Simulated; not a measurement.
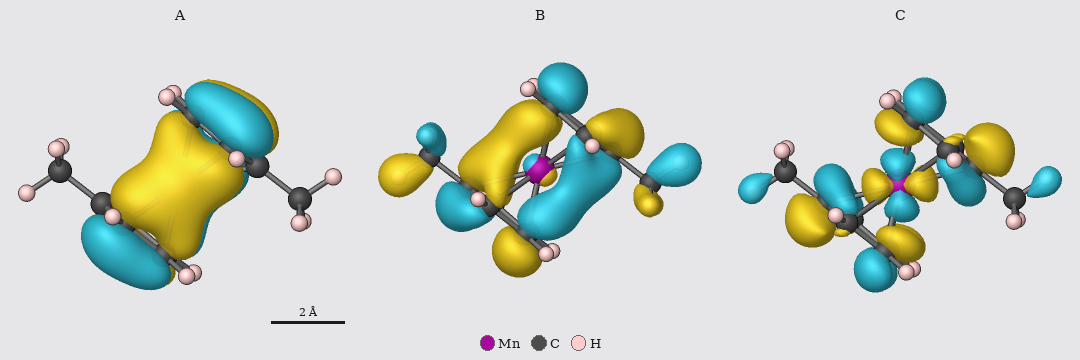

Figure 1: C$_{12}$H$_{14}$Mn (charge +1, triplet). Three frontier orbitals at ±0.08 Å⁻³ᐟ² (yellow and cyan are the two phases), in no order.

Geometry: PBE-D4/def2-SVP; ⟨S²⟩ = 2.09, above the pure value of 2.00.

Computed with UKS PBE0-D4/def2-TZVP.

```xyz
27

Mn    0.0035    0.0002   -0.0003
C     0.1375    1.2318    1.8298
C     0.3061    2.7112    1.9448
C    -1.1066    0.5168    1.7548
C    -0.8311   -0.8953    1.6883
C     0.6017   -1.0593    1.6927
C     1.1886    0.2544    1.7618
H     1.2584    3.0590    1.5012
H     0.3276    2.9837    3.0229
H    -0.5350    3.2647    1.4855
H    -2.1036    0.9777    1.7423
H    -1.5780   -1.6991    1.6525
H     1.1480   -2.0110    1.6615
H     2.2640    0.4784    1.7565
C    -0.1404   -1.2316   -1.8294
C    -0.3187   -2.7099   -1.9432
C    -1.1853   -0.2475   -1.7624
C    -0.5904    1.0624   -1.6943
C     0.8414    0.8898   -1.6896
C     1.1082   -0.5243   -1.7549
H     0.5268   -3.2682   -1.4979
H    -0.3595   -2.9811   -3.0210
H    -1.2656   -3.0533   -1.4847
H    -2.2620   -0.4648   -1.7561
H    -1.1309    2.0174   -1.6633
H     1.5932    1.6891   -1.6550
H     2.1023   -0.9914   -1.7428
```

Q: Which picture is the HOMO−1, the HOMO and the LUMO? All are α orbitals.

A: A is the HOMO−1 (α) (−11.60 eV). By Hirshfeld shares it lies mainly on C4 (about 15 %), C7 (about 15 %), C20 (about 15 %), C17 (about 15 %), Mn1 (about 10 %), C18 (about 5 %), C6 (about 5 %), C5 (about 5 %) and C19 (about 5 %). B is the HOMO (α) (−11.17 eV). By Hirshfeld shares it lies mainly on C2 (about 10 %), C15 (about 10 %), C6 (about 10 %), C5 (about 10 %), C19 (about 10 %) and C18 (about 10 %). C is the LUMO (α) (−5.97 eV). Its weight (Hirshfeld) is mainly on Mn1 (about 50 %), C2 (about 10 %) and C15 (about 10 %).

Q: What is the gap between the highest occupied and lowest empty α orbitals?

A: 5.20 eV between the orbital energies.

Run time: the PBE0-D4/def2-TZVP single point behind this (27 atoms in its input) took 9.5 s on one NVIDIA H100 GPU, with 2 threads of AMD EPYC 7R13. Launch command: `dft run in.yaml --threads 2 --pin off --events-out ev --progress --plain --max-ram 32768MiB --backend cuda --devices 0, --max-vram 18GiB`. The host and GPU were shared, and the program was a development build.
